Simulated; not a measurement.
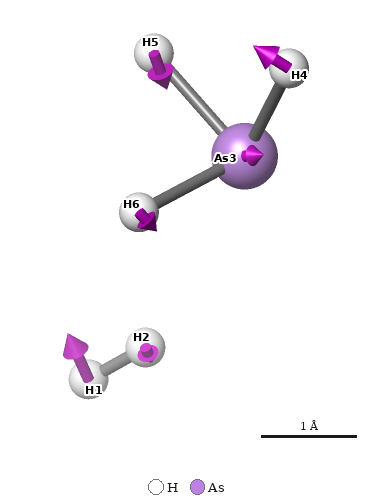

A relaxation of AsH5. The starting structure is drawn; purple arrows show the displacements, magnified 2 times. The two geometries are superimposed by the best rigid fit.

The picture is a ball-and-stick view, seen from a free direction.

These are results of an electronic-structure code, RKS PBE0-D4/def2-TZVP, not measurements.

Input file:
```yaml
crystal:
  periodic: [false, false, false]
  atoms:
    - {symbol: H, position_ang: [0.232366, 0.334809, -2.822210]}
    - {symbol: H, position_ang: [-0.070457, -0.059806, -2.235727]}
    - {symbol: As, position_ang: [-0.348518, -0.448705, 0.834544]}
    - {symbol: H, position_ang: [-0.543327, -0.529809, 2.360771]}
    - {symbol: H, position_ang: [1.180965, -0.383169, 0.996263]}
    - {symbol: H, position_ang: [-0.450930, 1.086780, 0.866459]}
basis:
  gaussian: {orbitals: def2-TZVP}
hamiltonian: {xc: pbe0, dispersion: d4}
relax: {f_tol: 0.005, max_steps: 200}
```

Launched with:
```bash
dft run in.yaml --threads 2 --pin off --events-out ev --progress --plain --max-ram 5222MiB
```

**Atoms of which element are displaced furthest, and by how much?**

Hydrogen: up to 0.32 Å, against 0.13 Å for arsenic.

**What did the optimiser do to the structure, and how much energy did it gain?**

After 23 accepted moves (30 points after the start) the energy has fallen by 0.020 eV. Largest force component: 0.57 eV/Å at the start, 0.0026 eV/Å at the end. The line search rejected the trial steps at points 5, 9, 10, 12, 14, 22, 28 of the run, counted from 0. The forces were under the threshold at step 4 (counted from 0), but the run went on from there. H1 moves most after the best rigid fit: 0.32 Å. Largest moves by element: H 0.32 Å, As 0.13 Å. Some distances before and after: H1–H2 0.769 → 0.747 Å, As3–H4 1.541 → 1.522 Å. The run took 26 s on 2 threads of Arm Neoverse V1, on a shared host.

Limits of the set-up: the start holds two separate molecules, 3.1 Å apart at their closest, whose relative position is a soft coordinate.
